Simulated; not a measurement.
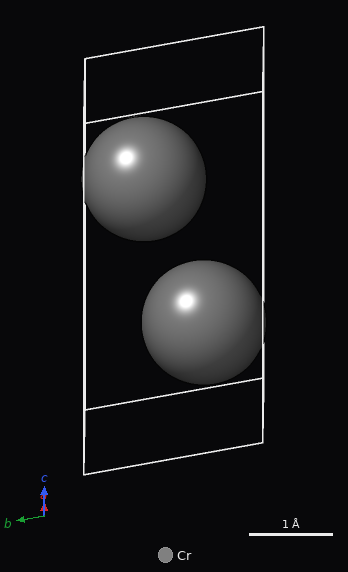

A crystal of Cr (built on the hcp type), before the relaxation. Style: spheres-only. Shown: the cell of the calculation, from a free direction.

All numbers below come from DFT r2SCAN, scalar-relativistic, plane waves, PAW.

The input:
```yaml
crystal:
  lattice:
    - [2.4833224883, 0.0, 0.0]
    - [-1.2416612442, 2.1506203606, 0.0]
    - [0.0, 0.0, 4.4627314537]
  atoms:
    - { symbol: Cr, position: [0.3333333333, 0.6666666667, 0.75], spin: 2.0 }
    - { symbol: Cr, position: [0.6666666667, 0.3333333333, 0.25], spin: 2.0 }
basis:
  ecutwfc: 500
  ecutrho_ratio: 4
kpoints:
  mp_grid: { grid: [20, 20, 10] }
hamiltonian:
  xc: r2scan
scf:
  occupations: { method: gaussian, width: 0.05 }
output:
  forces: true
  stress: true
  eigenvalues: true
  populations: true
magnetization:
  spin_polarized: true
relax:
  f_tol: 0.02
  max_steps: 40
  cell: { stress_tol: 0.2, fix: [volume] }
```

> Where does the relaxation end?

No atom moves by more than 0.005 Å relative to the cell. The drawn cell changes at constant volume: a = b 2.483 → 2.469 Å (−0.6 %), c 4.463 → 4.516 Å (+1.2 %). Among the contacts that change: Cr1–Cr2 2.652 → 2.670 Å, Cr1–Cr1 2.483 → 2.469 Å. The space group stays P6_3/mmc (No. 194). The energy falls by 2.6 meV per atom in 2 accepted moves (3 points after the start). All forces vanish by symmetry, so only the cell relaxes. Pressure: −5.10 GPa at the start and −4.65 GPa at the end. The SCF was repeated once at an unchanged geometry on a basis and grid sized afresh for the cell, which shifted the energy by less than 0.05 meV per atom at most. The program noted that the starting moments weren't kept. The run took roughly 2.6 core-minutes on a shared host.

History of the run:

```csv
step,"E − E(0), meV/atom","pressure, GPa",note
0,0.00,-5.10,
1,-2.29,-4.82,
2,-2.59,-4.65,
3,-2.60,-4.65,"same geometry, new basis"
```

Final geometry:

```
Cr
1.0
     2.46861    0.00000    0.00000
    -1.23430    2.13788    0.00000
     0.00000    0.00000    4.51609
Cr
2
Direct
  0.33333 0.66667 0.75000
  0.66667 0.33333 0.25000
```

The end point in the same view:

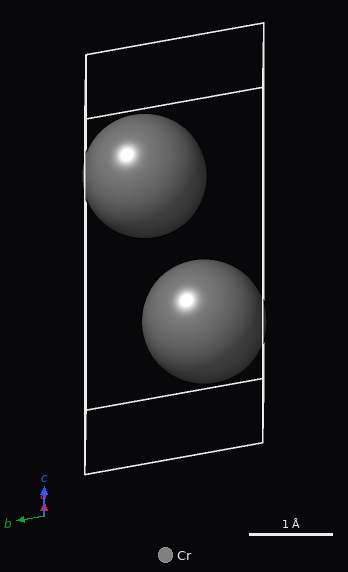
